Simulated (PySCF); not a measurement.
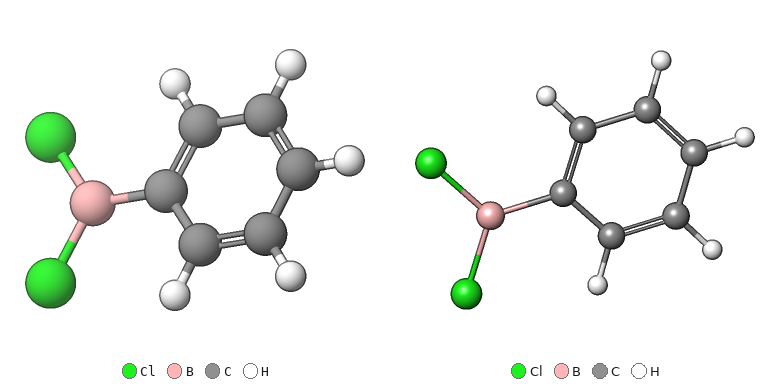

Both panels show the same species.

The computed structure is the end point of a GFN2-xTB optimisation. No frequency run is at hand to confirm it as a minimum.

Question: Which formula does it have?

Answer: C₆H₅BCl₂, 14 atoms: 6 carbon, 5 hydrogen, 1 boron and 2 chlorine.

Question: What is its SMILES?

Answer: ClB(Cl)c1ccccc1

Question: Does it have rings?

Answer: Independent rings (smallest set): 1 of 6 members, 1 of them aromatic.

Question: Give the symmetry (Schoenflies symbol).

Answer: C2v.

More results for the same structure follow; atom numbers are the same in all pictures, views and colours differ.

### Geometry

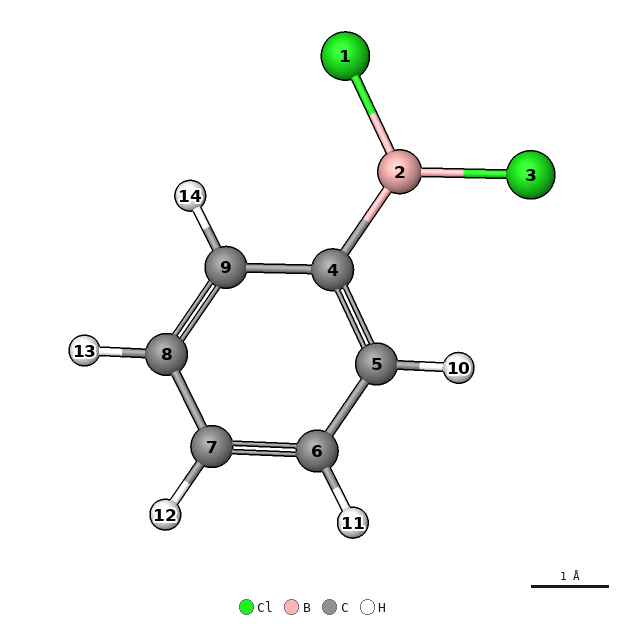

Numbered structure. No frequency run is at hand to confirm it as a minimum.

Which atoms are bonded, and how long are the bonds?

| bond | length (Å) | order |
| --- | --- | --- |
| Cl1–B2 | 1.723 | single |
| B2–Cl3 | 1.723 | single |
| B2–C4 | 1.556 | single |
| C4–C5 | 1.402 | aromatic |
| C4–C9 | 1.402 | aromatic |
| C5–C6 | 1.381 | aromatic |
| C5–H10 | 1.080 | single |
| C6–C7 | 1.386 | aromatic |
| C6–H11 | 1.080 | single |
| C7–C8 | 1.386 | aromatic |
| C7–H12 | 1.080 | single |
| C8–C9 | 1.381 | aromatic |
| C8–H13 | 1.080 | single |
| C9–H14 | 1.080 | single |

### Dipole moment

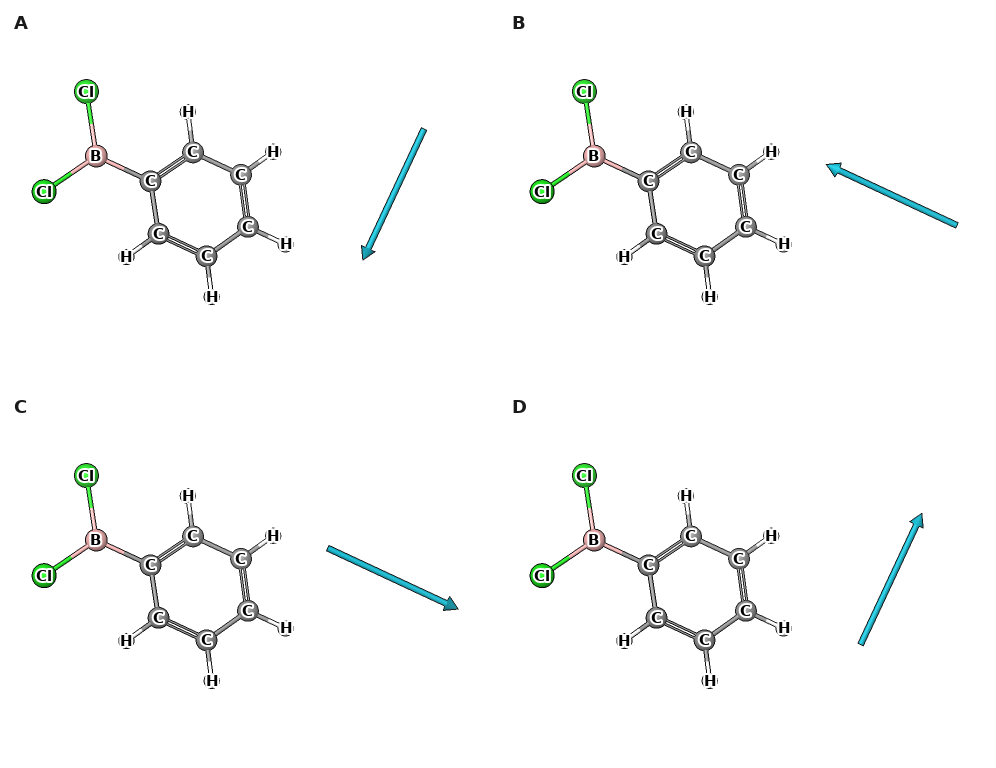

The same molecule four times, each with an arrow. No frequency run is at hand to confirm it as a minimum. Method: PBE0/def2-SVPD, gas phase (PySCF 2.14.0).

Question: Which arrow points along the dipole moment, from the negative to the positive end?

Answer: C. The dipole moment is 2.31 D.

### Excitation

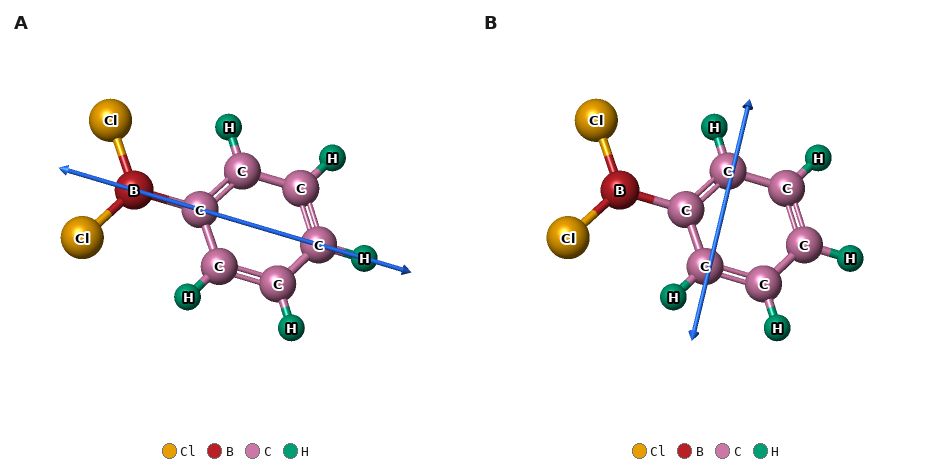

The double arrows show the directions of two transition dipoles from the ground state (lengths mean nothing). No frequency run is at hand to confirm it as a minimum. Properties computed with TDDFT PBE0/def2-SVPD, vertical, gas phase, core orbitals frozen in the response (PySCF 2.14.0).

Question: One belongs to singlet state 1 and one to singlet state 2. Which is which?

Answer: A: state 2, 5.08 eV (244 nm), oscillator strength 0.34, mainly HOMO−1 → LUMO (weight 0.95).
B: state 1, 4.66 eV (266 nm), oscillator strength 0.018, mainly HOMO → LUMO (weight 0.91).

### Polarisability

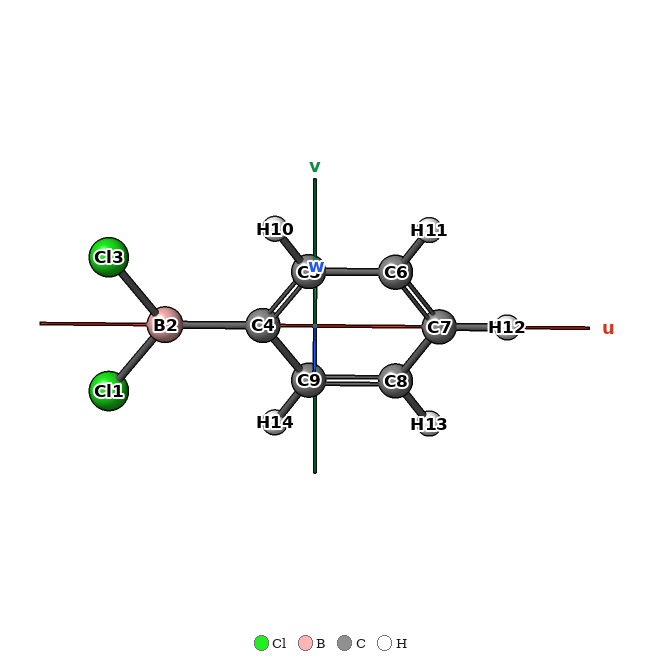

The lines u, v and w are the principal axes of the static dipole polarisability. No frequency run is at hand to confirm it as a minimum. Computed with PBE0/def2-SVPD (PySCF 2.14.0).

Question: Along which axis is the molecule most polarisable, and along which least?

Answer: Most along u (in the molecular plane, nearly parallel to the C5–C6 bond), least along w (normal to the molecular plane).

Question: Give the three principal values.

Answer: u 146.4, v 116.5, w 64.9 bohr³; mean 109.2, anisotropy 71.4 bohr³.

The geometry is semi-empirical. Around B such bond lengths and angles can be off by a tenth of an ångström or more and by several degrees, and values that hang on the shape move with them.

Timing: the TDDFT PBE0/def2-SVPD run behind this (14 atoms in its input) needed 39 s on one thread (processor not recorded).
